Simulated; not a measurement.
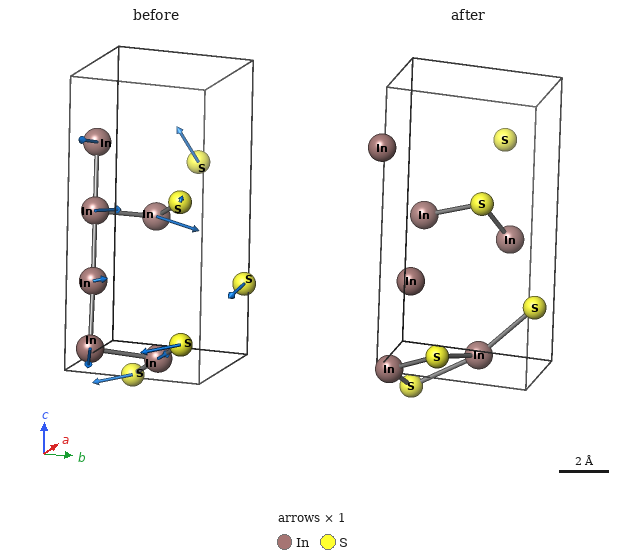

The structure of solid In3S2 (a generated structure, set up in P1) (coarse preliminary run) before (left) and after (right) a relaxation, at one scale. The blue arrows give the displacements (the part carried along by the change of the cell is left out), at their true length.

A ball-and-stick model of the cell of the calculation, seen from a free direction.

Theory: DFT PBE, scalar-relativistic, plane waves, PAW. Set-up: plane-wave cutoff 420 eV; k-point mesh 4 × 4 × 2; occupations gaussian; smearing width 0.2 eV; no spin polarisation; cell and atoms relaxed; force threshold 0.025 eV/Å; at most 60 steps.

> Describe what moved and what it gained.

The run was cut off at its time limit before the relaxation converged, so the last structure is only a point on the way. After 24 geometry steps the energy has fallen by 531 meV per atom. Largest force component: 2.6 eV/Å at the start, 0.081 eV/Å at the end. Pressure: 1.45 GPa at the start and −0.12 GPa at the end. An In atom moves most relative to the cell: 1.91 Å roughly along [2 3 −1]. Largest moves by element: In 1.91 Å, S 1.87 Å. The volume changes by −12.7 %, with a 4.903 → 3.966 Å (−19.1 %), b 6.092 → 7.112 Å (+16.7 %), c 12.563 → 12.036 Å (−4.2 %), α 88.8° → 88.7°, β 87.7° → 83.9°, γ 89.9° → 103.8°. Among the contacts that change: In–S 4.921 → 3.147 Å, In–S 4.224 → 2.497 Å, In–S 4.899 → 3.196 Å, In–S 4.721 → 3.150 Å. New bonds form: In–S (3.64 → 2.76 Å), In–S (3.76 → 2.52 Å), In–S (3.85 → 2.49 Å), In–S (3.86 → 2.78 Å). Bonds break: In–In (2.85 → 3.77 Å), In–In (2.90 → 3.79 Å). Bond angles that change, for instance: S–In–S 178.7° → 91.9°, In–S–In 178.7° → 91.9°, S–In–S 167.1° → 90.4°. The space group stays P1 (No. 1). The run took 9.6 min on 1 thread of Intel(R) Xeon(R) 6975P-C (Granite Rapids), with other jobs on the host, peak memory 0.91 GiB.
